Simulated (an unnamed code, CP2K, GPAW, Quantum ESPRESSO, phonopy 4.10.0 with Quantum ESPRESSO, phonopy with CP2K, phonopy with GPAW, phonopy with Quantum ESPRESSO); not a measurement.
# BaRu3 (Pm-3m): modes at Γ in several programs

Wanted: relaxed cell and Γ modes of BaRu3 (Pm-3m), from more than one program.

Calculated with Quantum ESPRESSO 7.5; DFT LDA, scalar-relativistic, plane waves, PseudoDojo norm-conserving pseudopotentials (first level).

The structure was built from a prototype and need not be the compound's stable phase.

## 1. The structure

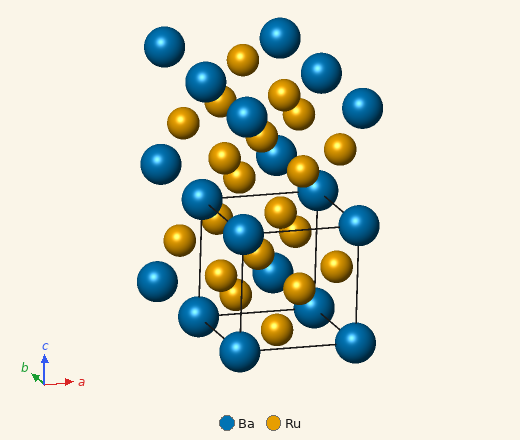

The cell as given, slightly off an axis (barium blue, ruthenium orange). 1×2×2 cells are drawn. Some periodic images of atoms are drawn too.

Coordinates:

```cif
data_structure
_symmetry_space_group_name_H-M 'Pm-3m'
_symmetry_Int_Tables_number 221
_cell_length_a 4.6406
_cell_length_b 4.6406
_cell_length_c 4.6406
_cell_angle_alpha 90.000
_cell_angle_beta 90.000
_cell_angle_gamma 90.000
_cell_volume 99.94
loop_
_atom_site_label
_atom_site_type_symbol
_atom_site_symmetry_multiplicity
_atom_site_Wyckoff_symbol
_atom_site_fract_x
_atom_site_fract_y
_atom_site_fract_z
_atom_site_occupancy
Ba1 Ba 1 a 0.00000 0.00000 0.00000 1
Ru1 Ru 3 c 0.00000 0.50000 0.50000 1
```

## 2. A first look

A cheap run with smearing and empty bands tells whether the crystal has a gap, which sets the smearing width and the k meshes later on.

This step: DFT LDA, scalar-relativistic, plane waves, PAW; PAW set soft_1 (unnamed code).

Contents of input.yaml:

```yaml
crystal:
  lattice:
    - [4.64059842, 0.0, 0.0]
    - [0.0, 4.64059842, 0.0]
    - [0.0, 0.0, 4.64059842]
  atoms:
    - { symbol: Ba, position: [0.0, 0.0, 0.0] }
    - { symbol: Ru, position: [0.0, 0.5, 0.5] }
    - { symbol: Ru, position: [0.5, 0.0, 0.5] }
    - { symbol: Ru, position: [0.5, 0.5, 0.0] }
kpoints:
  mp_grid: { grid: [4, 4, 4] }
hamiltonian:
  xc: lda
  pseudopotentials: { kind: paw, paw: { folder: soft_1 }, xc_functional: pbe }
scf:
  occupations: { method: gaussian, width: 0.1 }
output:
  forces: true
  stress: true
  eigenvalues: true
```

Launch:

```console
dft run input.yaml --threads 4 --pin off --max-ram 9216MiB --backend cpu --events-out ev --progress --plain --runs-dir out
```

Numbers of over 12 decimals in the logs are rounded to 6 here.

What it wrote:

```text
Engine: dft, aarch64-unknown-linux-gnu
Pseudopotentials: kind: paw
Pseudopotential: Ba, paw, valence charge 10, recommended cutoff 420 eV (normal), soft_1/Ba.paw
Pseudopotential: Ru, paw, valence charge 16, recommended cutoff 420 eV (normal), soft_1/Ru.paw
Functional definition: SPW92
  exchange = slater_x
  correlation = pw_c
Crystal: 4 atoms, lattice volume = 99.936 Å³
Basis set: ecut = 420 eV, 1935 PW (Γ)
Bands: 35, of which v1, the nominal top of the filled ones, is band 29 counted from 1 (28 counted from 0)
Symmetry: 48 space group operations
Space group: Pm-3m (ITA 221), of the structure as read, at distance tolerance 4.6e-5 Å
k-points: 10 of 64
Non-local potential: Ba, projectors of the file, l = 0: 3, l = 1: 2, l = 2: 2, l = 3: 2
Non-local potential: Ru, projectors of the file, l = 0: 3, l = 1: 2, l = 2: 2, l = 3: 1
[...]
Σ components = -23046.091495   (vs F -23046.091495, Δ=0.00e0)
--- Forces (eV/Å), atoms counted from 1 ---
  atom   1  Ba    -0.00000000     0.00000000    -0.00000000
  atom   2  Ru     0.00000000    -0.00000000     0.00000000
  atom   3  Ru     0.00000000    -0.00000000     0.00000000
  atom   4  Ru     0.00000000    -0.00000000     0.00000000
  max |Σ_I F_I| component: 8.98e-29 eV/Å
--- Stress (GPa, compression-positive) ---
      -22.859792      -0.000000       0.000000
        0.000000     -22.859792       0.000000
        0.000000       0.000000     -22.859792
  P = ⅓ Tr σ = -22.8598 GPa (-228.598 kbar)
--- Band table (eV; the first three rows and the last of 10) ---
  k-point 0: bands = [... 25 lower, 10.7625, 11.5386, 11.5386, 12.0542, 12.2564, 12.2564, 12.2564, 15.0207, ... 2 higher]
  k-point 1: bands = [... 25 lower, 10.9515, 11.3000, 11.5052, 11.5052, 11.5101, 11.7714, 12.2571, 12.7466, ... 2 higher]
  k-point 2: bands = [... 25 lower, 10.3462, 11.0360, 11.0925, 11.1882, 11.2321, 11.2321, 11.6469, 12.2579, ... 2 higher]
  k-point 9: bands = [... 25 lower, 10.6901, 11.0799, 11.0799, 12.0668, 12.0668, 12.0668, 12.2340, 14.2742, ... 2 higher]
[key lines of the parts left out:]
SCF converged after 10 iterations
Free energy (F): -23046.091495 eV
Fermi energy:    11.222165 eV
```

The job ended after 0.87 s (4 threads of Arm Neoverse V1, shared host; peak memory 0.37 GiB; 2.8 s of CPU time).

Worked out from the results:

```
pressure          : -22.86 GPa
volume per atom   : 24.98 Å³
gap on the k-mesh : 0 eV
```

No gap opens on this mesh, so smearing is kept; the start stands at -23 GPa.

## 3. The level's own cell, Quantum ESPRESSO LDA

A level has its own equilibrium cell, which is sought here; levels that aren't relaxed below take the first one's cell. Plane waves with PseudoDojo NC potentials: the basis doesn't move with the atoms and converges with the cutoff.

This step: DFT LDA, scalar-relativistic, plane waves, PseudoDojo norm-conserving pseudopotentials (Quantum ESPRESSO 7.5).

Contents of relax.py:

```python
import os
import numpy as np
from ase.io import read, write
from ase.calculators.espresso import Espresso, EspressoProfile
from ase.constraints import FixSymmetry
from ase.optimize import BFGS
from ase.filters import FrechetCellFilter

def calculator(label):
    return Espresso(profile=EspressoProfile(command='mpirun -n 4 pw.x -nk 4', pseudo_dir=os.path.abspath('pseudo')), directory=label,
                    pseudopotentials={'Ba': 'Ba.upf', 'Ru': 'Ru.upf'}, kpts=(10, 10, 10),
                    input_data=dict(ecutwfc=92.0, ecutrho=368.0, occupations='smearing', smearing='fd', degauss=0.00735, conv_thr=1e-10,
                                    mixing_beta=0.7, electron_maxstep=200, tprnfor=True, tstress=True, disk_io='none'))

atoms = read('POSCAR')
atoms.set_constraint(FixSymmetry(atoms, symprec=1e-3))
atoms.calc = calculator('relax')
opt = BFGS(FrechetCellFilter(atoms), trajectory='relax.traj')
if not opt.run(fmax=0.002, steps=80):
    raise RuntimeError('relaxation not converged')
print('cell', atoms.cell.cellpar().round(4), 'volume per atom', round(atoms.get_volume() / len(atoms), 4))
```

Contents of POSCAR:

```
Ba Ru
 1.0000000000000000
     4.6405984199999999    0.0000000000000000    0.0000000000000000
     0.0000000000000000    4.6405984199999999    0.0000000000000000
     0.0000000000000000    0.0000000000000000    4.6405984199999999
 Ba  Ru 
   1   3
Direct
  0.0000000000000000  0.0000000000000000  0.0000000000000000
  0.0000000000000000  0.5000000000000000  0.5000000000000000
  0.5000000000000000  0.0000000000000000  0.5000000000000000
  0.5000000000000000  0.5000000000000000  0.0000000000000000
```

Launch:

```console
python relax.py
```

What it wrote:

```text
[clock times left out]
Step          Energy          fmax
BFGS:    0    -9013.907109        3.404896
BFGS:    1    -9014.392033        3.239371
BFGS:    2    -9016.070665        2.278730
BFGS:    3    -9017.013438        0.752139
BFGS:    4    -9017.085114        0.306912
BFGS:    5    -9017.097059        0.026788
BFGS:    6    -9017.097146        0.000838
cell [ 4.074  4.074  4.074 90.    90.    90.   ] volume per atom 16.904
```

Relaxation path:

```csv
step,energy less that of the first step (eV),volume (Å³)
1,0.0000,99.94
2,-0.4849,96.36
3,-2.1636,82.93
4,-3.1063,71.38
5,-3.1780,66.30
6,-3.1899,67.73
7,-3.1900,67.62
```

```csv
cell as run,before,after,change
a (Å),4.641,4.074,-12.2 %
b (Å),4.641,4.074,-12.2 %
c (Å),4.641,4.074,-12.2 %
volume (Å³/atom),24.98,16.90,-32.3 %
```

Final coordinates:

```
Ba Ru
1.0
     4.07396    0.00000    0.00000
     0.00000    4.07396    0.00000
     0.00000    0.00000    4.07396
Ba Ru
1 3
Direct
  0.00000 0.00000 0.00000
  0.00000 0.50000 0.50000
  0.50000 0.00000 0.50000
  0.50000 0.50000 0.00000
```

Numbers from this step:

| Quantity | Value |
| --- | --- |
| volume per atom | 16.90 Å³ |

The cutoff is raised for this step, since the stress converges more slowly than the forces and a low one would shrink the cell.

## 4. Forces on displaced atoms, Quantum ESPRESSO LDA (own cell)

At the zone centre all cells move alike, so single atoms of the unit cell are moved, by 0.02 Å along the few directions that symmetry leaves unlike.

Contents of forces.py:

```python
import os
import numpy as np
from ase.io import read, write
from ase.calculators.espresso import Espresso, EspressoProfile
from glob import glob

def calculator(label):
    return Espresso(profile=EspressoProfile(command='mpirun -n 4 pw.x -nk 4', pseudo_dir=os.path.abspath('pseudo')), directory=label,
                    pseudopotentials={'Ba': 'Ba.upf', 'Ru': 'Ru.upf'}, kpts=(10, 10, 10),
                    input_data=dict(ecutwfc=80.0, ecutrho=320.0, occupations='smearing', smearing='fd', degauss=0.00735, conv_thr=1e-10,
                                    mixing_beta=0.7, electron_maxstep=200, tprnfor=True, tstress=False, disk_io='none'))

forces = []
for name in sorted(glob('POSCAR-*')):
    atoms = read(name, format='vasp')
    atoms.calc = calculator(name.replace('POSCAR', 'disp'))
    forces.append(atoms.get_forces())
    print(name, 'energy', round(atoms.get_potential_energy(), 6), 'eV  largest force', round(float(abs(forces[-1]).max()), 5), 'eV/A', flush=True)
np.save('forces.npy', np.array(forces))
```

Contents of POSCAR:

```
Ba Ru
 1.0000000000000000
     4.0739555000000012    0.0000000000000000    0.0000000000000000
     0.0000000000000000    4.0739555000000012    0.0000000000000000
     0.0000000000000000    0.0000000000000000    4.0739555000000012
 Ba  Ru 
   1   3
Direct
  0.0000000000000000  0.0000000000000000  0.0000000000000000
  0.0000000000000000  0.5000000000000000  0.5000000000000000
  0.5000000000000000  0.0000000000000000  0.5000000000000000
  0.5000000000000000  0.5000000000000000  0.0000000000000000
```

Contents of displace.py:

```python
import phonopy
from phonopy.interface.calculator import read_crystal_structure, write_supercells_with_displacements

cell, info = read_crystal_structure('POSCAR', interface_mode='vasp')
ph = phonopy.Phonopy(cell, supercell_matrix=[1, 1, 1], primitive_matrix='P')
ph.generate_displacements(distance=0.02)
write_supercells_with_displacements('vasp', ph.supercell, ph.supercells_with_displacements)
ph.save('phonopy_disp.yaml')
print(len(ph.supercells_with_displacements), 'displaced supercells of', len(ph.supercell), 'atoms')
```

Launch:

```console
python displace.py
python forces.py
```

What it wrote:

```text
POSCAR-001 energy -9017.092092 eV  largest force 0.08597 eV/A
POSCAR-002 energy -9017.093075 eV  largest force 0.04749 eV/A
```

The largest force components lie between 0.047 and 0.086 eV/Å.

## 5. From forces to phonons, Quantum ESPRESSO LDA (own cell)

Forces over shifts give the constants, symmetry fills in the rest, and the drift of the forces is removed so that the acoustic modes vanish at Γ.

Contents of phonons.py:

```python
import numpy as np
import phonopy

ph = phonopy.load('phonopy_disp.yaml', produce_fc=False, is_nac=False)
f = np.load('forces.npy')
ph.forces = f - f.mean(axis=1, keepdims=True)
ph.produce_force_constants()
ph.symmetrize_force_constants()
ph.run_qpoints([[0, 0, 0]])
print('THz', np.round(ph.qpoints.frequencies[0], 3))
ph.set_irreps([0, 0, 0], degeneracy_tolerance=0.05)
ph.show_irreps()
```

Launch:

```console
python phonons.py
```

What it wrote:

```text
THz [-3.08  -3.08  -3.08  -0.    -0.     0.     0.238  0.238  0.238  4.229
  4.229  4.229]

-------------------------------
  Irreducible representations
-------------------------------
q-point: [0. 0. 0.]
Point group: m-3m
Point group at q-point: m-3m

Original rotation matrices:

     1         2         3         4         5         6
 --------  --------  --------  --------  --------  --------
  1  0  0  -1  0  0   0 -1  0   0  1  0  -1  0  0   1  0  0
  0  1  0   0 -1  0   1  0  0  -1  0  0   0 -1  0   0  1  0
  0  0  1   0  0 -1   0  0  1   0  0 -1   0  0  1   0  0 -1

     7         8         9        10        11        12
 --------  --------  --------  --------  --------  --------
  0  1  0   0 -1  0   1  0  0  -1  0  0   0 -1  0   0  1  0
 -1  0  0   1  0  0   0 -1  0   0  1  0  -1  0  0   1  0  0
  0  0  1   0  0 -1   0  0 -1   0  0  1   0  0 -1   0  0  1

    13        14        15        16        17        18
 --------  --------  --------  --------  --------  --------
 -1  0  0   1  0  0   0  1  0   0 -1  0   0  0  1   0  0 -1
  0  1  0   0 -1  0   1  0  0  -1  0  0   1  0  0  -1  0  0
  0  0 -1   0  0  1   0  0 -1   0  0  1   0  1  0   0 -1  0

    19        20        21        22        23        24
 --------  --------  --------  --------  --------  --------
  0  0  1   0  0 -1   0  0  1   0  0 -1   0  0  1   0  0 -1
  0 -1  0   0  1  0  -1  0  0   1  0  0   0  1  0   0 -1  0
  1  0  0  -1  0  0   0 -1  0   0  1  0  -1  0  0   1  0  0

    25        26        27        28        29        30
 --------  --------  --------  --------  --------  --------
  0  0 -1   0  0  1   0  0 -1   0  0  1   0  0 -1   0  0  1
  1  0  0  -1  0  0   0 -1  0   0  1  0  -1  0  0   1  0  0
  0 -1  0   0  1  0  -1  0  0   1  0  0   0  1  0   0 -1  0

    31        32        33        34        35        36
 --------  --------  --------  --------  --------  --------
  0  0 -1   0  0  1   0  1  0   0 -1  0   1  0  0  -1  0  0
[...]
37        38        39        40        41        42
 --------  --------  --------  --------  --------  --------
[...]
43        44        45        46        47        48
 --------  --------  --------  --------  --------  --------
[...]
Transformation matrix:

 1.000  0.000  0.000
 0.000  1.000  0.000
 0.000  0.000  1.000

Rotation matrices after transformation matrix:

     E         i        C4        S4       C4^2       sgh
 --------  --------  --------  --------  --------  --------
[...]
C4        S4       C4^2       sgh       C2        sgd
 --------  --------  --------  --------  --------  --------
[...]
C4^2       sgh       C2        sgd       C3        S6
 --------  --------  --------  --------  --------  --------
[...]
C2        sgd       C3        S6        C4        S4
 --------  --------  --------  --------  --------  --------
[...]
C3        S6        C2        sgd       C3        S6
 --------  --------  --------  --------  --------  --------
[...]
C4        S4        C3        S6        C4        S4
 --------  --------  --------  --------  --------  --------
[...]
0  1  0   0 -1  0   0  0  1   0  0 -1   0  0  1   0  0 -1
  1  0  0  -1  0  0   1  0  0  -1  0  0   0 -1  0   0  1  0

    C3        S6        C2        sgd       C3        S6
 --------  --------  --------  --------  --------  --------
  0 -1  0   0  1  0  -1  0  0   1  0  0   0 -1  0   0  1  0
  0  0  1   0  0 -1   0  0  1   0  0 -1   0  0 -1   0  0  1
 -1  0  0   1  0  0   0  1  0   0 -1  0   1  0  0  -1  0  0

    C2        sgd       C3        S6        C4        S4
 --------  --------  --------  --------  --------  --------
 -1  0  0   1  0  0   0  1  0   0 -1  0   1  0  0  -1  0  0
  0  0 -1   0  0  1   0  0 -1   0  0  1   0  0 -1   0  0  1
  0 -1  0   0  1  0  -1  0  0   1  0  0   0  1  0   0 -1  0

Character table:

  1 (  -3.080): T1u
    ( 3,   0.0) ( 3, 180.0) ( 1,   0.0) ( 1, 180.0) ( 1, 180.0) ( 1,   0.0)
    ( 1,   0.0) ( 1, 180.0) ( 1, 180.0) ( 1,   0.0) ( 1, 180.0) ( 1,   0.0)
    ( 1, 180.0) ( 1,   0.0) ( 1, 180.0) ( 1,   0.0) ( 0,   0.0) ( 0,   0.0)
    ( 1, 180.0) ( 1,   0.0) ( 0,   0.0) ( 0,   0.0) ( 1,   0.0) ( 1, 180.0)
    ( 0,   0.0) ( 0,   0.0) ( 1, 180.0) ( 1,   0.0) ( 0,   0.0) ( 0,   0.0)
    ( 1,   0.0) ( 1, 180.0) ( 0,   0.0) ( 0,   0.0) ( 1,   0.0) ( 1, 180.0)
    ( 0,   0.0) ( 0,   0.0) ( 1, 180.0) ( 1,   0.0) ( 0,   0.0) ( 0,   0.0)
    ( 1, 180.0) ( 1,   0.0) ( 0,   0.0) ( 0,   0.0) ( 1,   0.0) ( 1, 180.0)

  4 (  -0.000): T1u
    ( 3,   0.0) ( 3, 180.0) ( 1,   0.0) ( 1, 180.0) ( 1, 180.0) ( 1,   0.0)
    ( 1,   0.0) ( 1, 180.0) ( 1, 180.0) ( 1,   0.0) ( 1, 180.0) ( 1,   0.0)
    ( 1, 180.0) ( 1,   0.0) ( 1, 180.0) ( 1,   0.0) ( 0,   0.0) ( 0,   0.0)
    ( 1, 180.0) ( 1,   0.0) ( 0,   0.0) ( 0,   0.0) ( 1,   0.0) ( 1, 180.0)
    ( 0,   0.0) ( 0,   0.0) ( 1, 180.0) ( 1,   0.0) ( 0,   0.0) ( 0,   0.0)
    ( 1,   0.0) ( 1, 180.0) ( 0,   0.0) ( 0,   0.0) ( 1,   0.0) ( 1, 180.0)
    ( 0,   0.0) ( 0,   0.0) ( 1, 180.0) ( 1,   0.0) ( 0,   0.0) ( 0,   0.0)
    ( 1, 180.0) ( 1,   0.0) ( 0,   0.0) ( 0,   0.0) ( 1,   0.0) ( 1, 180.0)

  7 (   0.238): T2u
[...]
10 (   4.229): T1u
    ( 3,   0.0) ( 3, 180.0) ( 1,   0.0) ( 1, 180.0) ( 1, 180.0) ( 1,   0.0)
    ( 1,   0.0) ( 1, 180.0) ( 1, 180.0) ( 1,   0.0) ( 1, 180.0) ( 1,   0.0)
    ( 1, 180.0) ( 1,   0.0) ( 1, 180.0) ( 1,   0.0) ( 0,   0.0) ( 0,   0.0)
    ( 1, 180.0) ( 1,   0.0) ( 0,   0.0) ( 0,   0.0) ( 1,   0.0) ( 1, 180.0)
    ( 0,   0.0) ( 0,   0.0) ( 1, 180.0) ( 1,   0.0) ( 0,   0.0) ( 0,   0.0)
    ( 1,   0.0) ( 1, 180.0) ( 0,   0.0) ( 0,   0.0) ( 1,   0.0) ( 1, 180.0)
    ( 0,   0.0) ( 0,   0.0) ( 1, 180.0) ( 1,   0.0) ( 0,   0.0) ( 0,   0.0)
    ( 1, 180.0) ( 1,   0.0) ( 0,   0.0) ( 0,   0.0) ( 1,   0.0) ( 1, 180.0)
```

Numbers from this step:

```yaml
highest_optical_zone_centre_mode_no_lo_to_term: 141.1 cm⁻¹
lowest_optical_zone_centre_mode: -102.7 cm⁻¹
```

No LO-TO term; unit eigenvectors of the mass-weighted matrix. Modes at Γ, with each element's share of the kinetic energy (negative means imaginary):

```csv
mode,frequency (cm⁻¹),symmetry,Ba %,Ru %
1,-102.7,T1u,17,83
2,-102.7,T1u,17,83
3,-102.7,T1u,17,83
4,0.0,T1u,31,69
5,0.0,T1u,31,69
6,0.0,T1u,31,69
7,8.0,T2u,0,100
8,8.0,T2u,0,100
9,8.0,T2u,0,100
10,141.1,T1u,52,48
11,141.1,T1u,52,48
12,141.1,T1u,52,48
```

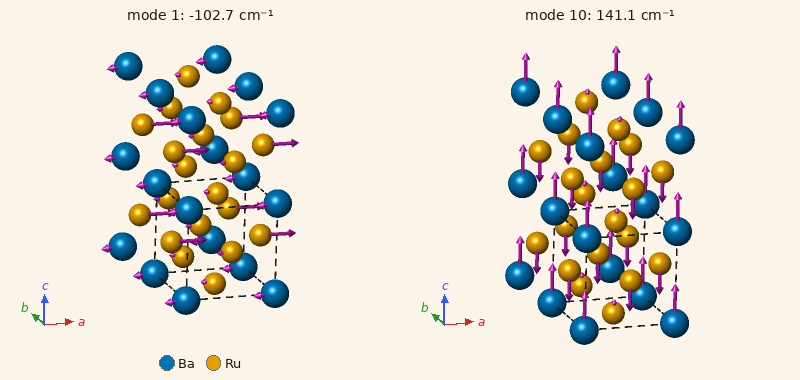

Displacement patterns of modes 1 and 10 at Γ; arrows are exaggerated. 1×2×2 cells are drawn. Some periodic images of atoms are drawn too.

The lowest optical mode at Γ is imaginary, 103i cm⁻¹.

## 6. The level's own cell, GPAW LDA

A level has its own equilibrium cell, which is sought here; levels that aren't relaxed below take the first one's cell. Plane waves don't move with the atoms and converge with the cutoff; the PAW setups add fixed atomic parts.

This step: DFT LDA, scalar-relativistic, plane waves, GPAW PAW setups (GPAW 26.7.0).

Contents of relax.py:

```python
import os
import numpy as np
from ase.io import read, write
from gpaw import GPAW, PW, FermiDirac
from ase.constraints import FixSymmetry
from ase.optimize import BFGS
from ase.filters import FrechetCellFilter

def calculator(label):
    return GPAW(mode=PW(650), xc='LDA', kpts={'size': (10, 10, 10), 'gamma': True}, occupations=FermiDirac(0.1),
                convergence={'forces': 1e-4, 'density': 1e-7}, maxiter=200, txt=label + '.txt')

atoms = read('POSCAR')
atoms.set_constraint(FixSymmetry(atoms, symprec=1e-3))
atoms.calc = calculator('relax')
opt = BFGS(FrechetCellFilter(atoms), trajectory='relax.traj')
if not opt.run(fmax=0.002, steps=80):
    raise RuntimeError('relaxation not converged')
print('cell', atoms.cell.cellpar().round(4), 'volume per atom', round(atoms.get_volume() / len(atoms), 4))
```

POSCAR is that of step 4.

Launch:

```console
mpirun -n 4 gpaw python relax.py
```

What it wrote:

```text
[clock times left out]
Step          Energy          fmax
BFGS:    0      -29.794608        0.058485
BFGS:    1      -29.794778        0.048993
BFGS:    2      -29.795267        0.000260
cell [ 4.0792  4.0792  4.0792 90.     90.     90.    ] volume per atom 16.9694
cell [ 4.0792  4.0792  4.0792 90.     90.     90.    ] volume per atom 16.9694
cell [ 4.0792  4.0792  4.0792 90.     90.     90.    ] volume per atom 16.9694
cell [ 4.0792  4.0792  4.0792 90.     90.     90.    ] volume per atom 16.9694
```

The steps of the relaxation:

```csv
step,energy less that of the first step (eV),volume (Å³)
1,0.0000,67.62
2,-0.0002,67.66
3,-0.0007,67.88
```

```csv
"conventional cell, symmetrised",before,after,change
a (Å),4.074,4.079,+0.1 %
b (Å),4.074,4.079,+0.1 %
c (Å),4.074,4.079,+0.1 %
volume (Å³/atom),16.90,16.97,+0.4 %
```

Final coordinates:

```xyz
4
Lattice="4.0792 0.0000 0.0000 0.0000 4.0792 0.0000 0.0000 0.0000 4.0792" Properties=species:S:1:pos:R:3 pbc="T T T"
Ba    0.0000    0.0000    0.0000
Ru    0.0000    2.0396    2.0396
Ru    2.0396    0.0000    2.0396
Ru    2.0396    2.0396    0.0000
```

Worked out from the results:

```yaml
volume_per_atom: 16.97 Å³
```

Its volume is 0.4 % above that of the first level. The cutoff is raised for this step, since the stress converges more slowly than the forces and a low one would shrink the cell.

(Continued in part 2 of 2.)

[Host names and launcher messages were left out of these logs when they were recorded.]

[Logs are printed without paths, hosts, clocks, repeated set-up lines and the standing remarks that a program may print on its own settings, such as how far it seeks lower states.]

[Hosts, paths, dates, database ids (printed as entryN), source tags and the programs' standing remarks are cut or masked in the printed files.]
